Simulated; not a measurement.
# Work function of four layers of 2H-VS₂

Four layers of 2H-VS₂ between vacuum on both sides (PBE-D3(BJ), 18 × 18 k-points in the plane). The curve is the electrostatic potential energy of an electron, averaged over planes parallel to the surface; zero is the Fermi level.

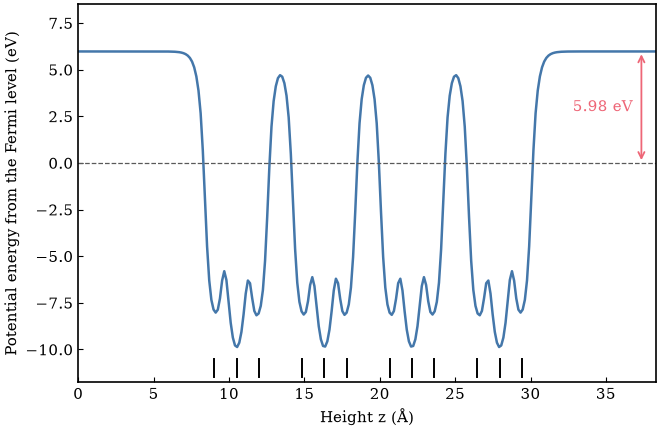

Away from the layers the potential is flat, and its height above the Fermi level is the work function: 5.98 eV on both faces. The ticks at the foot mark the 12 atomic layers, 20.5 Å from the first to the last. Near the atoms the curve depends on how their cores are smoothed; only its flat parts count here. Whether such a sheet can be made isn't tested here.

Values given without a source come from calculations.

Cost of the run (SCF, bands and DOS, PBE-D3(BJ), spin-polarised, VS2, 12 atoms, k-mesh 18×18×1, cutoff 420 eV): 2.6 min of wall time on 4 threads of Arm Neoverse V1, shared host.
